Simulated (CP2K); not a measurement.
# The C K edge of trifluoroacetic acid in the gas phase

Trifluoroacetic acid (C₂HF₃O₂) as a free molecule: its C 1s excitations, computed by linear-response time-dependent DFT in CP2K (PBE with 45 % exact exchange, aug-cc-pVDZ basis) at a relaxed geometry; the core level is corrected by the GW2X method. Each line is drawn as a Gaussian of 0.5 eV full width. Dashed lines mark the ionisation thresholds.

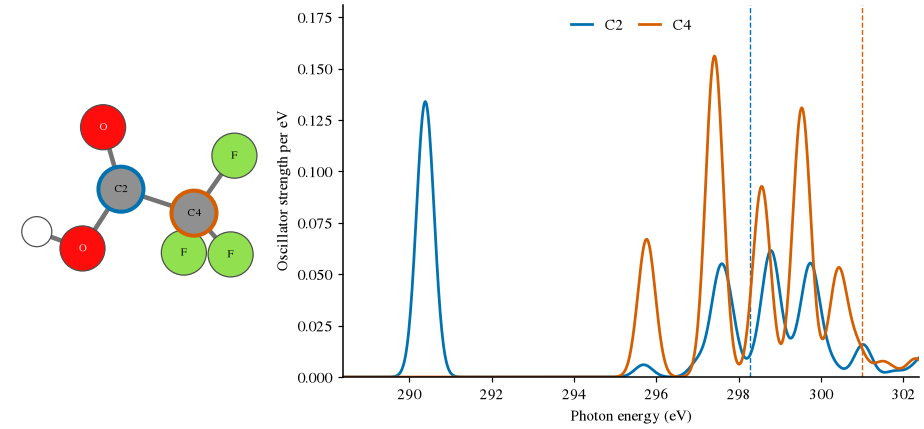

The first maxima lie at 290.4 eV for C2 (bonded to C and two O) and 295.8 eV for C4 (bonded to C and three F). The level of C4 is the deepest: its ionisation energy, 301.0 eV, exceeds that of C2 by 2.7 eV. Against measured spectra such C 1s lines come out up to 2.5 eV too high, by how much varies from molecule to molecule. Vibrations aren't included. Lines above the threshold stand for a continuum and depend on the basis set.

Measured cost: 20 s on 4 threads of Arm Neoverse V1, shared host (CP2K, core-level spectrum, PBEh(45%), all-electron, C2HF3O2, 8 atoms, basis aug-cc-pVDZ).
